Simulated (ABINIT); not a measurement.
System: AlSi₂Cl.

The calculation's input:

```
# Datasets: ground state, then fixed potential
ndtset 2

# Pseudopotentials
pp_dirpath "./"
pseudos "Al.GGA_PBE-JTH.xml, Si.GGA_PBE-JTH.xml, Cl.GGA_PBE-JTH.xml"

# Structure
acell 3*1.0
rprim
     8.1290513298     0.0000000000     0.0000000000
    -4.0645256555     7.0399649366     0.0000000000
     0.0000000000     0.0000000000     9.4398053187
ntypat 3
znucl 13 14 17
natom 4
typat 1 2 2 3
xred
     0.6666666700     0.3333333300     0.5000000000
     0.0000000000     0.0000000000     0.7404812900
     0.0000000000     0.0000000000     0.2595187100
     0.3333333300     0.6666666700     0.0000000000
chkprim 0
chksymtnons 0
tolsym 1.0e-6

# Plane-wave basis
ecut 25.0
pawecutdg 47.0

# Exchange and correlation
ixc 11

# Bands and occupations
occopt 3
tsmear 0.05 eV

# SCF cycle
nstep 100

# Output
iomode 3
prtwf 0
prteig 0
prtebands 0
enunit 1
prtden1 1
prtvha1 1
prtvclmb1 1
prtpot1 1

# Dataset 1
kptopt1 1
ngkpt1 8 8 6
nshiftk1 1
shiftk1 0.0 0.0 0.0
nband1 13
tolvrs1 1.0e-9

# Dataset 2: bands along G-M-K-G-A-L-H-A
iscf2 -2
getden2 1
nband2 17
nbdbuf2 2
tolwfr2 1.0e-12
kptopt2 -7
ndivsm2 6
prteig2 1
kptbounds2
     0.0000000000     0.0000000000     0.0000000000
     0.5000000000     0.0000000000     0.0000000000
     0.3333333333     0.3333333333     0.0000000000
     0.0000000000     0.0000000000     0.0000000000
     0.0000000000     0.0000000000     0.5000000000
     0.5000000000     0.0000000000     0.5000000000
     0.3333333333     0.3333333333     0.5000000000
     0.0000000000     0.0000000000     0.5000000000
```

Command:

```sh
abinit run.abi > log 2>&1
```

Below, planes, directions and counts refer to the conventional cell (a = 4.30 Å, b = 4.30 Å, c = 5.00 Å, α = 90.00°, β = 90.00°, γ = 120.00°).

Space group P-6m2; a cell that goes back to a database of computed crystals (as listed there, or changed since), not necessarily the ambient phase; a generated structure, not necessarily the stable one.

All numbers below come from ABINIT 10.8.3, Kohn-Sham DFT of a periodic cell, PBE, JTH PAW PBE v2.0.

Question: Predict the valence pseudo-density between the atoms.

Answer: Si–Si (2.40 Å): the density is about 0.4 e/Å³ at the midpoint.
Al–Si (2.76 Å): the density is about 0.28 e/Å³ at the midpoint.
Si–Cl (2.80 Å): the density is about 0.22 e/Å³ at the midpoint.

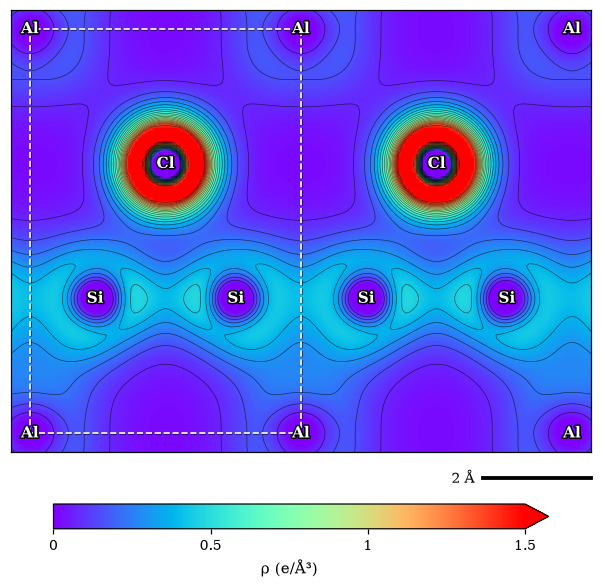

Computed valence pseudo-density on the (110) plane of the conventional cell. 

The density is the valence pseudo-density of a PAW calculation; it isn't the true density close to the nuclei.

Run time: the PBE band structure behind this (4 atoms in its input) needed 2.9 min of wall time on one thread of Arm Neoverse V2. The host was shared with other jobs.
